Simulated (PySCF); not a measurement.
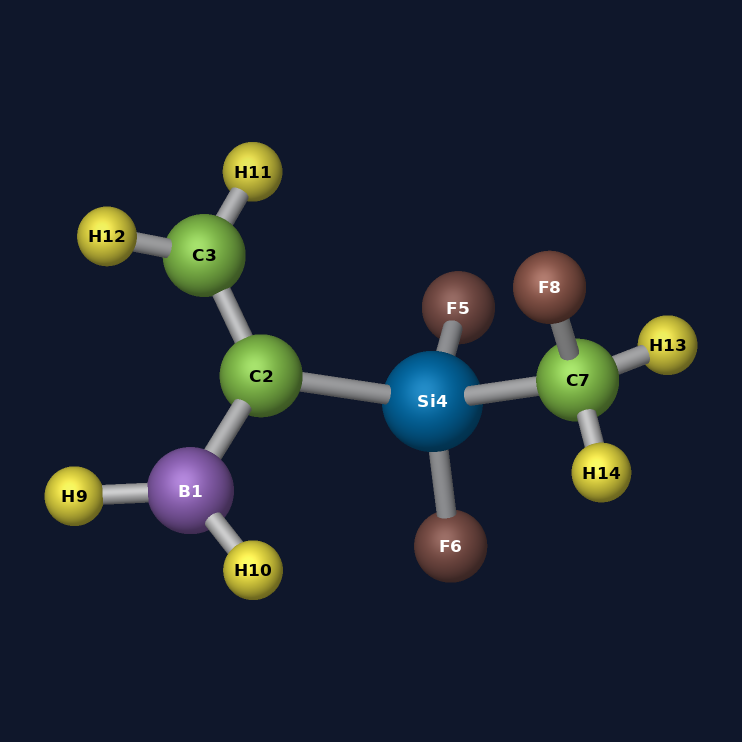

The computed structure is the end point of a GFN2-xTB optimisation. No frequency run is at hand to confirm it as a minimum. Properties computed with B3LYP/pcJ-1 indirect spin-spin coupling, non-relativistic, gas phase (PySCF 2.14.0). Isotopes: 11B, 13C, 19F, 1H, 29Si.

Give the spin–spin coupling constants of these pairs, with the number of bonds between them: Si4/F6, C3/Si4, F5/C7, F5/F6, F5/H13.

| pair | bonds apart | J (Hz) |
| --- | --- | --- |
| Si4, F6 | 1 | 427.6 |
| C3, Si4 | 2 | −0.7 |
| F5, C7 | 2 | 20.5 |
| F5, F6 | 2 | −73.0 |
| F5, H13 | 3 | −1.1 |

Density functionals are unreliable for couplings to fluorine, so those rows may be far off.

The geometry is semi-empirical. Around B, Si such bond lengths and angles can be off by a tenth of an ångström or more and by several degrees, and values that hang on the shape move with them.

Cost: the B3LYP/pcJ-1 indirect spin-spin coupling run behind this (14 atoms in its input) took 3.5 min on one thread of Intel Xeon at 2.5 GHz, with a peak memory of 1.1 GiB. The host was shared with other jobs, which can slow a run.
